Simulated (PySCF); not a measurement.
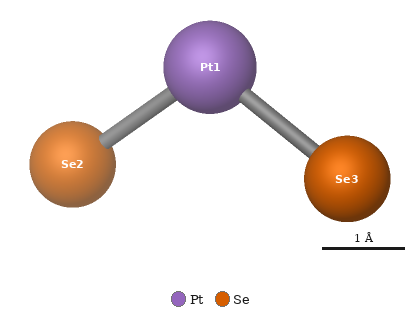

Fig. 1: The structure (ball-and-stick view, seen at a tilt; atoms are numbered from 1 in the order of the input). Sticks mark near contacts. Bond lengths as drawn: Pt–Se 2.27 Å.

Frequency calculation of PtSe2 (charge +1)

- system: PtSe2, charge +1, multiplicity 4
- method: UKS-based B3LYP, Pt def2-SVP with ECP60, Se def2-SVP; non-relativistic Hamiltonian with a scalar-relativistic core potential; density fitting (PySCF 2.14.0)

### Input file
```python
from pyscf import gto, scf, dft
mol = gto.M(atom='''
Pt     0.000000     0.000000    -0.580511
Se     1.871168     0.000000     0.711068
Se    -1.871168     0.000000     0.711068''',
    basis={'Pt': 'def2-SVP', 'Se': 'def2-SVP'},
    ecp={'Pt': 'def2-SVP'},
    charge=1, spin=3)
mf = dft.UKS(mol, xc='B3LYP')
mf.grids.atom_grid = (75, 302)
aux = {'Pt': 'def2-universal-JKFIT', 'Se': 'def2-universal-JKFIT'}
mf = mf.density_fit(auxbasis=aux)
mf.conv_tol = 1e-09
mf.diis_space = 10
mf.max_cycle = 60
mf.verbose = 4
mf.kernel()
```

The script is an equivalent of the set-up of the self-consistent field. The run itself was carried out by a driver, which started from the orbitals of the step before it where there was one and computed the further properties.

Hardware: 4 threads of Intel Xeon @ 2.50GHz (Skylake/Cascade Lake), 189 GiB of memory available, shared host.

Run as:
```bash
OMP_NUM_THREADS=4 python axn.py task.json out
```

### The program's output
```
init E= -4921.67029953312
  alpha nocc = 44  HOMO = -0.470888584199581  LUMO = -0.35111790368196
  beta  nocc = 41  HOMO = -0.457669261248319  LUMO = -0.387553837794975
  HOMO = -0.457669261248  LUMO = -0.387553837795  gap/eV = 1.90794
cycle= 1 E= -4921.67029953257  delta_E= 5.49e-10  |g|= 3.34e-05  |ddm|= 4.15e-05
  alpha nocc = 44  HOMO = -0.470892236276685  LUMO = -0.351121446959982
  beta  nocc = 41  HOMO = -0.457669180412448  LUMO = -0.387555812337057
  HOMO = -0.457669180412  LUMO = -0.387555812337  gap/eV = 1.90788
cycle= 2 E= -4921.6702995231  delta_E= 9.48e-09  |g|= 0.000138  |ddm|= 0.000169
  alpha nocc = 44  HOMO = -0.470889195271243  LUMO = -0.351118501558292
  beta  nocc = 41  HOMO = -0.45766915429956  LUMO = -0.387554121102199
  HOMO = -0.4576691543  LUMO = -0.387554121102  gap/eV = 1.90793
cycle= 3 E= -4921.67029953316  delta_E= -1.01e-08  |g|= 5.14e-07  |ddm|= 0.000136
  alpha nocc = 44  HOMO = -0.470889246011434  LUMO = -0.351118554596533
  beta  nocc = 41  HOMO = -0.457669194021736  LUMO = -0.387554163055744
  HOMO = -0.457669194022  LUMO = -0.387554163056  gap/eV = 1.90793
cycle= 4 E= -4921.67029953315  delta_E= 7.28e-12  |g|= 2.12e-07  |ddm|= 8.97e-07
  alpha nocc = 44  HOMO = -0.470889242889721  LUMO = -0.351118555426337
  beta  nocc = 41  HOMO = -0.4576691869803  LUMO = -0.38755415490961
  HOMO = -0.45766918698  LUMO = -0.38755415491  gap/eV = 1.90793
Extra cycle  E= -4921.67029953314  delta_E= 5.46e-12  |g|= 5.86e-07  |ddm|= 1.44e-06
converged SCF energy = -4921.67029953314  <S^2> = 3.8489673  2S+1 = 4.0491813
```

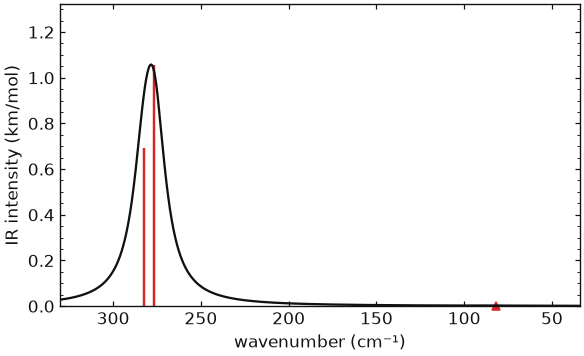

Fig. 2: Harmonic infrared spectrum, unscaled: sticks (degenerate modes added up, dark ones marked on the axis) with a Lorentzian envelope of 16 cm⁻¹ full width, scaled to the tallest stick. 3 modes from 82 to 282 cm⁻¹, none imaginary. The strongest line is at 277 cm⁻¹ (1.1 km/mol). All modes, in cm⁻¹ (km/mol): 82 (0.0), 277 (1.1), 282 (0.7).

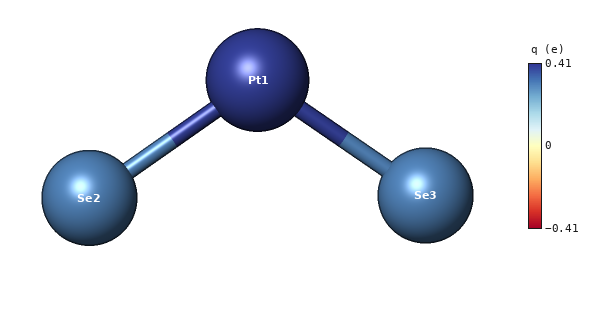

Fig. 3: Mulliken charges, as the colour of each atom (ball-and-stick view, seen on its broad side; atoms are numbered from 1 in the order of the input; Mulliken charges depend strongly on the basis). By element: Pt +0.39 and Se +0.30 e.

### Results in brief

```tsv
quantity	value
outcome	converged
total energy	−4921.670300 hartree
⟨S²⟩	3.849
zero-point energy	0.001460 hartree
wavenumbers, lowest and highest	82 and 282 cm⁻¹
wall time	2.1 min (CPU time 4.9 min)
peak memory	0.95 GiB
```
